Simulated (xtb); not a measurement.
Frequency calculation, with input and output: C2H5GeNS (part 1 of 2)

System: C2H5GeNS, SMILES N#C[CH2][GeH2][SH].
Method: GFN1-xTB (xtb 6.7.1).

The geometry was optimised with GFN1-xTB.

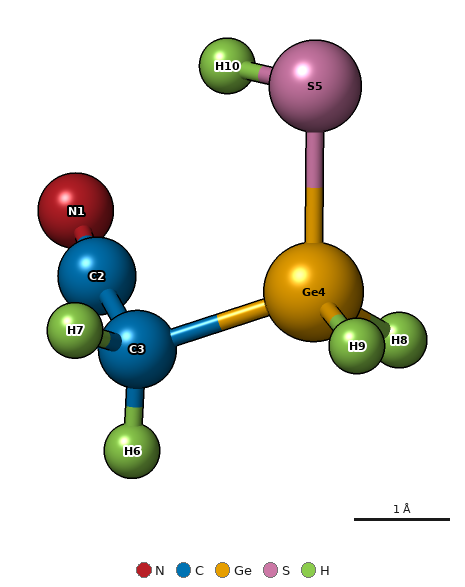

**Figure 1.** The structure as given in the input (ball-and-stick view, seen at a tilt; atoms are numbered from 1 in the order of the input). Sticks mark near contacts. Bond lengths as drawn: C–C 1.44 Å, C–Ge 1.99 Å, C–H 1.09 Å, C–N 1.15 Å, Ge–H 1.48 to 1.49 Å, Ge–S 2.17 Å and H–S 1.32 Å.

Results in brief:

```json
{"quantity": "outcome", "value": "converged"}
{"quantity": "electrons treated", "value": "28"}
{"quantity": "total energy", "value": "−15.484978 hartree"}
{"quantity": "dispersion energy", "value": "−0.004229 hartree"}
{"quantity": "basis functions", "value": "42"}
{"quantity": "HOMO", "value": "−12.05 eV"}
{"quantity": "LUMO", "value": "−6.16 eV"}
{"quantity": "zero-point energy", "value": "0.059625 hartree"}
{"quantity": "dipole moment", "value": "3.15 D"}
{"quantity": "wavenumbers, lowest and highest", "value": "44 and 3008 cm⁻¹"}
{"quantity": "hardware", "value": "1 thread of Intel Xeon @ 2.50GHz (Skylake/Cascade Lake), 189 GiB of memory available, shared host"}
{"quantity": "wall time", "value": "1.5 s"}
{"quantity": "peak memory", "value": "0.07 GiB"}
```

Notes:

Settings chosen away from the usual ones: method = gfn1-xtb; task = frequencies; x = {"symmetry_threshold": 0.1}; geo = {"prev": "A"}.

Input file (geom.xyz):
```
10
C2H5GeNS
N     -0.21488     2.47139     0.32845
C     -0.01266     1.41962     0.74326
C      0.20768     0.04345     1.10186
Ge    -0.35890    -1.01256    -0.48406
S      0.64063    -0.23281    -2.24577
H     -0.35948    -0.20790     1.99971
H      1.26730    -0.12023     1.31774
H     -1.84089    -0.95830    -0.59198
H      0.03487    -2.43222    -0.30749
H      0.63635     1.02956    -1.86171
```

File .CHRG:
```
0
```

File .UHF:
```
0
```

File input.inp:
```
$symmetry
   desy=0.1
$end
```

Run as:
```bash
xtb geom.xyz --gfn 1 -I input.inp --hess > xtb.out
```

Output:
```
* xtb version 6.7.1
   ID    Z sym.   atoms
    1    7 N      1
    2    6 C      2, 3
    3   32 Ge     4
    4   16 S      5
    5    1 H      6-10

           -------------------------------------------------
          |                Calculation Setup                |
           -------------------------------------------------

          program call               : xtb geom.xyz --gfn 1 -I input.inp --hess
          coordinate file            : geom.xyz
          omp threads                :                     1

           -------------------------------------------------
          |                 G F N 1 - x T B                 |
           -------------------------------------------------

      * Hamiltonian:
        H0-scaling (s, p, d)           1.850000    2.250000    2.000000
        zeta-weighting                 0.000000
      * Dispersion:
        s8                             2.400000
        a1                             0.630000
        a2                             5.000000
        s9                             0.000000
      * Repulsion:
        kExp                           1.500000
        rExp                           1.000000
      * Coulomb:
        alpha                          2.000000
        third order                    atomic
        anisotropic                    false
      * Halogen bond correction:
        rad-scale                      1.300000
        damping                        0.440000

          ...................................................
          :                      SETUP                      :
          :.................................................:
          :  # basis functions                  42          :
          :  # atomic orbitals                  40          :
          :  # shells                           22          :
          :  # electrons                        28          :
          :  # halogen bonds                     0          :
          :  max. iterations                   250          :
          :  Hamiltonian                  GFN1-xTB          :
          :  restarted?                      false          :
          :  GBSA solvation                  false          :
          :  PC potential                    false          :
          :  electronic temp.          300.0000000     K    :
          :  accuracy                    1.0000000          :
          :  -> integral cutoff          0.2500000E+02      :
          :  -> integral neglect         0.1000000E-07      :
          :  -> SCF convergence          0.1000000E-05 Eh   :
          :  -> wf. convergence          0.2000000E-04 e    :
          :  Broyden damping             0.4000000          :
          :  net charge                          0          :
          :  unpaired electrons                  0          :
          ...................................................

 iter      E             dE          RMSdq      gap      omega  full diag
   1    -15.6454642 -0.156455E+02  0.678E+00    6.30       0.0  T
   2    -15.6667067 -0.212426E-01  0.400E+00    5.99       1.0  T
   3    -15.6030826  0.636241E-01  0.180E+00    5.72       1.0  T
   4    -15.6737118 -0.706293E-01  0.333E-01    5.73       1.0  T
   5    -15.6748834 -0.117160E-02  0.125E-01    5.86       1.0  T
   6    -15.6750768 -0.193328E-03  0.331E-02    5.88       1.0  T
   7    -15.6750863 -0.950153E-05  0.152E-02    5.88       2.1  T
   8    -15.6750889 -0.261756E-05  0.262E-03    5.88      12.1  T
   9    -15.6750889 -0.377247E-07  0.917E-04    5.88      34.5  T
  10    -15.6750889 -0.965368E-08  0.583E-04    5.88      54.2  T
  11    -15.6750889 -0.607960E-08  0.134E-04    5.88     236.4  T
  12    -15.6750889 -0.363094E-09  0.905E-06    5.88    3493.9  T

   *** convergence criteria satisfied after 12 iterations ***

         #    Occupation            Energy/Eh            Energy/eV
      -------------------------------------------------------------
         1        2.0000           -0.8794192             -23.9302
       ...           ...                  ...                  ...
         8        2.0000           -0.5142231             -13.9927
         9        2.0000           -0.4880884             -13.2816
        10        2.0000           -0.4856140             -13.2142
        11        2.0000           -0.4828277             -13.1384
        12        2.0000           -0.4728141             -12.8659
        13        2.0000           -0.4583372             -12.4720
        14        2.0000           -0.4427147             -12.0469 (HOMO)
        15                         -0.2265091              -6.1636 (LUMO)
        16                         -0.2246082              -6.1119
        17                         -0.1949853              -5.3058
        18                         -0.1812072              -4.9309
        19                         -0.1664567              -4.5295
       ...                                ...                  ...
        40                          1.2990503              35.3490
      -------------------------------------------------------------
                  HL-Gap            0.2162055 Eh            5.8833 eV
             Fermi-level           -0.3346119 Eh           -9.1053 eV

 SCC (total)                   0 d,  0 h,  0 min,  0.027 sec
 SCC setup                      ...        0 min,  0.000 sec (  0.686%)
 Dispersion                     ...        0 min,  0.000 sec (  0.251%)
 classical contributions        ...        0 min,  0.000 sec (  0.109%)
 integral evaluation            ...        0 min,  0.006 sec ( 23.913%)
 iterations                     ...        0 min,  0.007 sec ( 25.293%)
 molecular gradient             ...        0 min,  0.013 sec ( 48.428%)
 printout                       ...        0 min,  0.000 sec (  1.238%)

         :::::::::::::::::::::::::::::::::::::::::::::::::::::
         ::                     SUMMARY                     ::
         :::::::::::::::::::::::::::::::::::::::::::::::::::::
         :: total energy             -15.484978453014 Eh    ::
         :: gradient norm              0.000075023651 Eh/a0 ::
         :: HOMO-LUMO gap              5.883252154320 eV    ::
         ::.................................................::
         :: SCC energy               -15.675088939229 Eh    ::
         :: -> electrostatic           0.030343772192 Eh    ::
         :: repulsion energy           0.194339399424 Eh    ::
         :: dispersion energy         -0.004228913208 Eh    ::
         :: halogen bond corr.         0.000000000000 Eh    ::
         :: add. restraining           0.000000000000 Eh    ::
         :: total charge               0.000000000000 e     ::
         :::::::::::::::::::::::::::::::::::::::::::::::::::::

           -------------------------------------------------
          |                Numerical Hessian                |
           -------------------------------------------------
step length          :   0.00500
SCC accuracy         :   0.30000
Hessian scale factor :   1.00000
frozen atoms in %    :   0.00000    0
RMS gradient         :   0.00008
estimated CPU  time      0.02 min

writing file <hessian>.

 projected vibrational frequencies (cm⁻¹)
eigval :       -0.00    -0.00     0.00     0.00     0.00     0.00
eigval :       43.71   105.31   160.55   178.50   343.39   400.90
eigval :      441.87   454.94   567.77   619.85   634.60   738.56
eigval :      751.61   862.90   972.91  1052.35  1098.18  1376.61
eigval :     2184.23  2217.57  2370.45  2615.47  2971.49  3008.49
           -------------------------------------------------
          |                Property Printout                |
           -------------------------------------------------

    * Orbital Energies and Occupations
```
